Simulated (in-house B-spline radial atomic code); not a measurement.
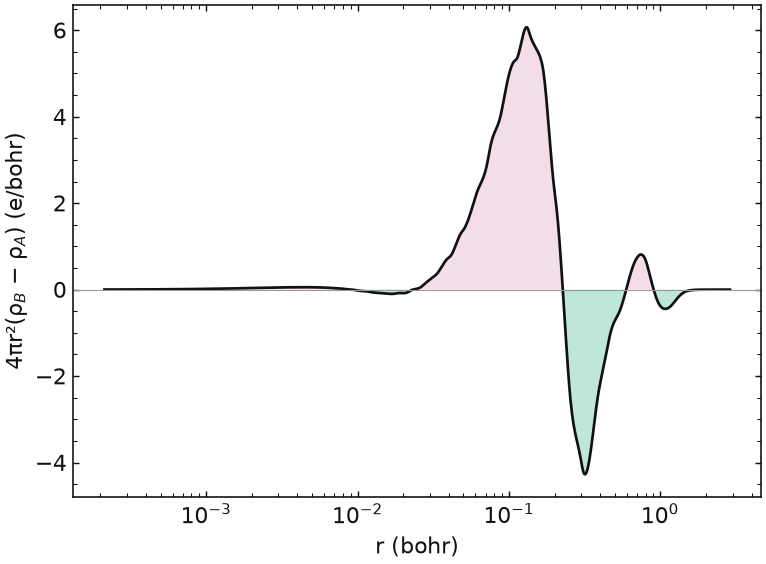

The plutonium ion Pu⁵²⁺ was computed in two configurations: [Ar] 3d9 4s2 4p6 4d6 6f1 (3d3/2: 4, 3d5/2: 5, 4d5/2: 6, 6f7/2: 1); [Kr] 4d5 6s1 (4d3/2: 3, 4d5/2: 2). Computed with an in-house B-spline radial code: Dirac-Hartree-Fock, average of configuration, Fermi nucleus, basis-set limit.

The plot shows the radial density of run B less that of run A; on the logarithmic r axis, areas aren't charges.

**Assign A and B and describe the change of the density.**

A is [Ar] 3d9 4s2 4p6 4d6 6f1 (3d3/2: 4, 3d5/2: 5, 4d5/2: 6, 6f7/2: 1); B is [Kr] 4d5 6s1 (4d3/2: 3, 4d5/2: 2). B holds 0.86 electrons more than A where the difference is positive (most at r = 0.13 bohr) and 0.86 electrons fewer where it is negative (most at r = 0.32 bohr), with no net change. The energy of B less that of A is −3815 eV.

Of two timed runs behind this, the shorter took 0.46 s of wall time and the longer 0.52 s, on one thread (processor not recorded).
